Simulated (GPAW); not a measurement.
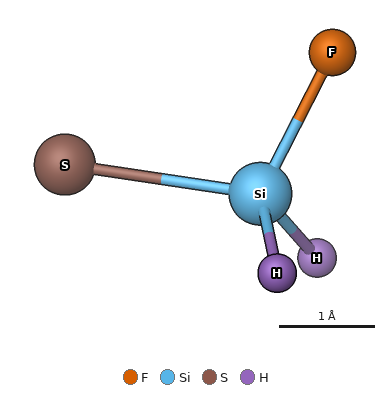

Fig. 1: The starting structure (ball-and-stick view, seen at a tilt). Bond lengths as drawn: F–Si 1.69 Å, H–Si 1.47 Å and S–Si 2.11 Å.

# SiH$_{2}$SF: geometry relaxation (part 1 of 5)

The run: geometry relaxation of SiH$_{2}$SF, multiplicity 2, SMILES F[SiH2][S]. Method and program: RPBE/plane waves, UKS, scalar-relativistic datasets (GPAW 26.7.0).

The geometry comes from this level: UFF from SMILES.

**The input (relax.py)**
```python
from ase import Atoms
from ase.io import write
from ase.optimize import LBFGS
from gpaw import GPAW, PW
from rdkit import Chem
from rdkit.Chem import AllChem

rd = Chem.AddHs(Chem.MolFromSmiles('F[SiH2][S]'))
AllChem.EmbedMolecule(rd, randomSeed=488)
AllChem.UFFOptimizeMolecule(rd)
molecule = Atoms([a.GetSymbol() for a in rd.GetAtoms()], positions=rd.GetConformer().GetPositions())
write('start.xyz', molecule)
molecule.set_cell([13.0, 13.0, 13.0])
molecule.center()
molecule.set_initial_magnetic_moments([1.0, 0.0, 0.0, 0.0, 0.0])

dft = GPAW(mode=PW(400),
           xc='RPBE',
           occupations={'name': 'fermi-dirac', 'width': 0.0, 'fixmagmom': True},
           symmetry='off',
           maxiter=60,
           eigensolver={'name': 'rmm-diis', 'niter': 1},
           txt='-')
molecule.calc = dft

opt = LBFGS(molecule, trajectory='gs.traj', maxstep=0.1)
converged = opt.run(fmax=0.02, steps=100)
print('Converged:', converged)
print(f'Final energy: {molecule.get_potential_energy():.5f} eV')
write('relaxed.xyz', molecule)
```

Launched with:
```bash
OMP_NUM_THREADS=1 python relax.py
```

**The program's output**
```
[00:00:00] UFFTYPER: Unrecognized charge state for atom: 2
[00:00:00] UFFTYPER: Unrecognized charge state for atom: 2
  __  _  _
 | _ |_)|_||  |
 |__||  | ||/\| - 26.7.0

units:  Angstrom and eV
cores:  1
OpenMP: False

Versions:
  Python: 3.12.14
  ASE:    3.29.0
  Numpy:  2.5.5
  Scipy:  1.18.1
  Libxc:  7.0.0

        _gpaw.cpython-312-aarch64-linux-gnu.so

Input parameters:
  mode=PW(ecut=400.0),
  eigensolver=RMMDIIS(niter=1, diis_steps=1, max_buffer_mem=209715200, trial_step=None),
  maxiter=60,
  occupations=Occupations(name='fermi-dirac', width=0.0, fixmagmom=True),
  symmetry=Symmetry(point_group=False, time_reversal=False),
  xc=XC(name='RPBE')

Diagonalizing LCAO Hamiltonian
Converting LCAO to pw mode
         .-------------------------------.
        /|                               |
       / |                               |
      /  |                               |
     /   |                               |
    /    |                               |
   /     |                               |
  /      |                               |
 *       |                               |
 |       |                               |
 |       |                               |
 |       |        H                      |
 |       |         Si    S               |
 |       |                               |
 |       |        H                      |
 |       |                               |
 |       .-------------------------------.
 |      /                               /
 |     /                               /
 |    /                               /
 |   /                               /
 |  /                               /
 | /                               /
 |/                               /
 *-------------------------------*

Atoms  # Å, Bohr magnetons
|   | symbol |        x |        y |        z |    initial magnetic moments |
|---|--------|----------|----------|----------|-----------------------------|
| 0 |      F | 5.057326 | 7.652113 | 6.394561 | ( 0.0000,  0.0000,  1.0000) |
| 1 |     Si | 5.858957 | 6.169649 | 6.450353 | ( 0.0000,  0.0000,  0.0000) |
| 2 |      S | 7.942674 | 6.493675 | 6.377673 | ( 0.0000,  0.0000,  0.0000) |
| 3 |      H | 5.450316 | 5.347887 | 5.301365 | ( 0.0000,  0.0000,  0.0000) |
| 4 |      H | 5.514493 | 5.472804 | 7.698635 | ( 0.0000,  0.0000,  0.0000) |

Unit cell  # Å
| periodic |         x |         y |         z |   lengths |    angles |
|----------|-----------|-----------|-----------|-----------|-----------|
|       no | 13.000000 |  0.000000 |  0.000000 | 13.000000 | 90.000000 |
|       no |  0.000000 | 13.000000 |  0.000000 | 13.000000 | 90.000000 |
|       no |  0.000000 |  0.000000 | 13.000000 | 13.000000 | 90.000000 |

Number of symmetries: 1
Symmetry operations  # r_c * U_cc + t_c -> r_c
|   | kind |            matrix            |
|---|------|------------------------------|
| 0 |  E   |  1, 0, 0,  0, 1, 0,  0, 0, 1 |

BZ-sampling:
  Number of BZ points: 1
  Number of IBZ points: 1

  Monkhorst-Pack size: [1, 1, 1]
  Monkhorst-Pack shift: [0, 0, 0]

K-points  # in reciprocal-cell coordinates
|   |                                coordinates |     weight |
|---|--------------------------------------------|------------|
| 0 | (  0.00000000,   0.00000000,   0.00000000) | 1.00000000 |

Plane wave coefficients: 19924
Cutoff: 400.0 eV

Spin-components: 2 (collinear spins)
Bands:           14
Projectors:      21
Spin-degeneracy: 1
Datatype:        float64

  Storage: CPU
  Wave functions: 8_925_952 bytes (8_925_952 per core)
  Projectors: 10_201_088 bytes (10_201_088 per core)

Parallelization:
  kpt:    1
  domain: 1
  band:   1

Density:
  Valence electrons: 19.0
  Components: 2
  Grid points: [60 60 60]
  Charge: 0.0  # |e|

Potential:
  Grid points: [60 60 60]

species:
  F:
    name:    Fluorine
    Z:       9.0
    valence: 7
    core:    2
    charge:  0.0  # [|e|]
    file:    F.RPBE.gz
    compensation charges:
      type: gauss
      rc: 0.20  # [Å]
      lmax: 2
    cutoffs:
      filter: 1.14  # [Å]
      core: 0.74  # [Å]
    projectors
    | kind |    occ | energy [eV] | rcut [Å] |
    |------|--------|-------------|----------|
    |   2s |  2.000 |     -29.979 |    0.635 |
    |   2p |  5.000 |     -11.057 |    0.635 |
    |    s |        |      -2.768 |    0.635 |
    |    p |        |      16.154 |    0.635 |
    |    d |        |       0.000 |    0.635 |

    Using partial waves for F as LCAO basis

  Si:
    name:    Silicon
    Z:       14.0
    valence: 4
    core:    10
    charge:  0.0  # [|e|]
    file:    Si.RPBE.gz
    compensation charges:
      type: gauss
      rc: 0.33  # [Å]
      lmax: 2
    cutoffs:
      filter: 1.86  # [Å]
      core: 2.06  # [Å]
    projectors
    | kind |    occ | energy [eV] | rcut [Å] |
    |------|--------|-------------|----------|
    |   3s |  2.000 |     -10.793 |    1.058 |
    |   3p |  2.000 |      -4.075 |    1.058 |
    |    s |        |      16.418 |    1.058 |
    |    p |        |      23.136 |    1.058 |
    |    d |        |       0.000 |    1.058 |

    Using partial waves for Si as LCAO basis

  S:
    name:    Sulfur
    Z:       16.0
    valence: 6
    core:    10
    charge:  0.0  # [|e|]
    file:    S.RPBE.gz
    compensation charges:
      type: gauss
      rc: 0.24  # [Å]
      lmax: 2
    cutoffs:
      filter: 1.77  # [Å]
      core: 1.66  # [Å]
    projectors
    | kind |    occ | energy [eV] | rcut [Å] |
    |------|--------|-------------|----------|
    |   3s |  2.000 |     -17.247 |    0.974 |
    |   3p |  4.000 |      -6.991 |    0.979 |
    |    s |        |       9.964 |    0.974 |
    |    p |        |      20.220 |    0.979 |
    |    d |        |       0.000 |    0.900 |

    Using partial waves for S as LCAO basis

  H:
    name:    Hydrogen
    Z:       1.0
    valence: 1
    core:    0
    charge:  0.0  # [|e|]
    file:    H.RPBE.gz
    compensation charges:
      type: gauss
      rc: 0.15  # [Å]
      lmax: 2
    cutoffs:
      filter: 0.85  # [Å]
      core: 0.53  # [Å]
    projectors
    | kind |    occ | energy [eV] | rcut [Å] |
    |------|--------|-------------|----------|
    |   1s |  1.000 |      -6.572 |    0.476 |
    |    s |        |      20.639 |    0.476 |
    |    p |        |       0.000 |    0.476 |

    Using partial waves for H as LCAO basis

Reference energy: -21492.871248  # eV

eigensolver:
  RMMDIIS
  Converge bands: occupied

density mixing:
  MSR1-Mixer
  Pratt-step length: 0.05
  Maximum mixing coefficient: 0.75
  Old densities: 10
  SVD Regularization: 0.005
  Good broyden scale: 1.0
  Trust region scale: 1.0
  Backstep threshold: 4.0
  History deletion threshold: 6.0
  Fourier metric: weight=20.0, sigma=0.015

occupation numbers:
  Fixed magnetic moment: 1.000
  # Zero width

poisson solver:
  ecut: 3200.0  # eV

xc functional:
  name: RPBE with 2 nearest neighbor stencil

Initialization done in: 1.344 s

convergence criteria:
- Maximum [total energy] change in last 3 cyles: 0.0005 eV / valence electron
- Maximum integral of absolute [dens]ity change: 0.0001 electrons / valence electron
- Maximum integral of absolute [eigenst]ate change: 4e-08 eV^2 / valence electron
maximum number of iterations: 60

SCF iterations
|iter     |     time |      energy | eigst |  dens |  magmom |
|---------|----------|-------------|-------|-------|---------|
|iter:   1| 00:00:02 |  -13.471614 | +0.88 |       |  +1.0021|
|iter:   2| 00:00:03 |  -18.988934 | -0.64 | -0.60 |  +1.0020|
|iter:   3| 00:00:04 |  -21.832330 | +0.32 | -0.62 |  +1.0004|
|iter:   4| 00:00:06 |  -18.023667 | +0.06 | -0.56 |  +1.0007|
|iter:   5| 00:00:07 |  -18.897565 | -0.69 | -0.98 |  +1.0003|
|iter:   6| 00:00:08 |  -18.949878 | -1.51 | -1.29 |  +1.0000|
|iter:   7| 00:00:09 |  -18.980346 | -1.97 | -1.70 |  +1.0000|
|iter:   8| 00:00:10 |  -18.984443 | -2.76 | -2.13 |  +1.0000|
|iter:   9| 00:00:12 |  -18.985391c| -3.30 | -2.50 |  +1.0000|
|iter:  10| 00:00:13 |  -18.985577c| -4.00 | -3.03 |  +1.0000|
|iter:  11| 00:00:14 |  -18.985619c| -4.51 | -3.34 |  +1.0000|
|iter:  12| 00:00:15 |  -18.985632c| -5.59 | -3.96 |  +1.0000|
|iter:  13| 00:00:17 |  -18.985633c| -6.34 | -4.16c|  +1.0000|
|iter:  14| 00:00:18 |  -18.985633c| -7.50c| -4.56c|  +1.0000|

Converged in 14 steps
SCF loop duration: 16.367 s (1.169 s/step)
Energy contributions relative to reference atoms: (reference = -21492.871248)

Energy contributions:
  Kinetic:          13.896588
  Coulomb:         -14.684570
  Zero:              0.256729
  External:          0.000000
  Xc:              -18.454379
  Entropy:           0.000000
  Spinorbit:         0.000000
  ----------------------------
  Free energy:     -18.985633
  Extrapolated:    -18.985633

dipole moment: (-0.006673, -0.314883, 0.016471)  # |e|*Ang

Total magnetic moment: (0.000000, 0.000000, 1.000000)

Local magnetic moments
|        x |        y |         z |
|----------|----------|-----------|
| 0.000000 | 0.000000 | -0.002503 |  # F    0
| 0.000000 | 0.000000 | -0.003427 |  # Si   1
| 0.000000 | 0.000000 |  0.459224 |  # S    2
| 0.000000 | 0.000000 |  0.015673 |  # H    3
| 0.000000 | 0.000000 |  0.015663 |  # H    4

Fermi levels: -3.355, -6.141
Eigenvalues  # (at kpt = [0.000, 0.000, 0.000])
| band index |      eig [eV] | occ [0-1] |      eig [eV] | occ [0-1] |
|------------|---------------|-----------|---------------|-----------|
|          0 |       -29.192 |     1.000 |       -29.198 |     1.000 |
|        ... |               |           |               |           |
|          2 |       -13.373 |     1.000 |       -13.226 |     1.000 |
|          3 |       -10.754 |     1.000 |       -10.718 |     1.000 |
|          4 |       -10.289 |     1.000 |       -10.202 |     1.000 |
|          5 |        -9.935 |     1.000 |        -9.878 |     1.000 |
|          6 |        -8.793 |     1.000 |        -8.562 |     1.000 |
|          7 |        -8.333 |     1.000 |        -8.106 |     1.000 |
|          8 |        -7.554 |     1.000 |        -6.470 |     1.000 |
|          9 |        -6.771 |     1.000 |        -5.811 |     0.000 |
|         10 |        -0.899 |     0.000 |        -0.879 |     0.000 |
|         11 |        -0.549 |     0.000 |        -0.433 |     0.000 |
|         12 |        -0.434 |     0.000 |        -0.359 |     0.000 |
|         13 |         0.502 |     0.000 |         0.657 |     0.000 |

Gap: 4.912 eV
Transition (v -> c):
  (s=1, k=0, n=9, [0.00, 0.00, 0.00]) -> (s=0, k=0, n=10, [0.00, 0.00, 0.00])
No difference between direct/indirect transitions
vacuum-level: 0.240  # V

Forces  # eV/Ang
|        x |        y |        z |
|----------|----------|----------|
|  0.24856 | -1.23694 |  0.05916 |  # F    0
| -0.28327 |  1.52507 | -0.07146 |  # Si   1
|  0.18804 | -0.11918 |  0.00111 |  # S    2
| -0.14016 | -0.13444 | -0.46629 |  # H    3
| -0.11543 | -0.08485 |  0.48366 |  # H    4

Force computation time: 0.481  # s
       Step     Time          Energy          fmax
LBFGS:    0 00:00:18      -18.985633        1.552795
         .-------------------------------.
        /|                               |
       / |                               |
      /  |                               |
     /   |                               |
    /    |                               |
   /     |                               |
  /      |                               |
 *       |                               |
 |       |                               |
 |       |                               |
 |       |        H                      |
 |       |         Si    S               |
 |       |                               |
 |       |        H                      |
 |       |                               |
 |       .-------------------------------.
 |      /                               /
 |     /                               /
 |    /                               /
 |   /                               /
 |  /                               /
 | /                               /
 |/                               /
 *-------------------------------*

Atoms  # Å, Bohr magnetons
|   | symbol |        x |        y |        z |    initial magnetic moments |
|---|--------|----------|----------|----------|-----------------------------|
| 0 |      F | 5.060877 | 7.634443 | 6.395406 | ( 0.0000,  0.0000, -0.0025) |
| 1 |     Si | 5.854910 | 6.191436 | 6.449332 | ( 0.0000,  0.0000, -0.0034) |
| 2 |      S | 7.945360 | 6.491972 | 6.377689 | ( 0.0000,  0.0000,  0.4592) |
| 3 |      H | 5.448314 | 5.345966 | 5.294703 | ( 0.0000,  0.0000,  0.0157) |
| 4 |      H | 5.512844 | 5.471592 | 7.705545 | ( 0.0000,  0.0000,  0.0157) |

Unit cell  # Å
| periodic |         x |         y |         z |   lengths |    angles |
|----------|-----------|-----------|-----------|-----------|-----------|
|       no | 13.000000 |  0.000000 |  0.000000 | 13.000000 | 90.000000 |
|       no |  0.000000 | 13.000000 |  0.000000 | 13.000000 | 90.000000 |
|       no |  0.000000 |  0.000000 | 13.000000 | 13.000000 | 90.000000 |

Initialization done in: 1.015 s

convergence criteria:
- Maximum [total energy] change in last 3 cyles: 0.0005 eV / valence electron
- Maximum integral of absolute [dens]ity change: 0.0001 electrons / valence electron
- Maximum integral of absolute [eigenst]ate change: 4e-08 eV^2 / valence electron
maximum number of iterations: 60

SCF iterations
|iter     |     time |      energy | eigst |  dens |  magmom |
|---------|----------|-------------|-------|-------|---------|
|iter:   1| 00:00:20 |  -19.031825 | -1.35 |       |  +1.0000|
|iter:   2| 00:00:21 |  -19.044772 | -3.20 | -2.10 |  +1.0000|
|iter:   3| 00:00:22 |  -19.022022 | -1.72 | -2.12 |  +1.0000|
|iter:   4| 00:00:23 |  -19.029388 | -3.24 | -2.40 |  +1.0000|
|iter:   5| 00:00:25 |  -19.029197c| -3.00 | -2.59 |  +1.0000|
|iter:   6| 00:00:26 |  -19.029339c| -3.96 | -3.15 |  +1.0000|
|iter:   7| 00:00:27 |  -19.029372c| -5.56 | -3.42 |  +1.0000|
|iter:   8| 00:00:28 |  -19.029370c| -5.34 | -3.87 |  +1.0000|
|iter:   9| 00:00:30 |  -19.029372c| -7.04 | -4.42c|  +1.0000|
|iter:  10| 00:00:31 |  -19.029372c| -7.50c| -4.83c|  +1.0000|

Converged in 10 steps
SCF loop duration: 11.411 s (1.141 s/step)
Energy contributions relative to reference atoms: (reference = -21492.871248)

Energy contributions:
  Kinetic:          14.398762
  Coulomb:         -15.112458
  Zero:              0.249610
  External:          0.000000
  Xc:              -18.565285
  Entropy:           0.000000
  Spinorbit:         0.000000
  ----------------------------
  Free energy:     -19.029372
  Extrapolated:    -19.029372

dipole moment: (-0.033426, -0.271102, 0.014910)  # |e|*Ang

Total magnetic moment: (0.000000, 0.000000, 1.000000)
```

Cost: the GPAW run behind this (5 atoms in its input) took 5.1 min of wall time on one thread of Arm Neoverse V2. The host was shared with other jobs.
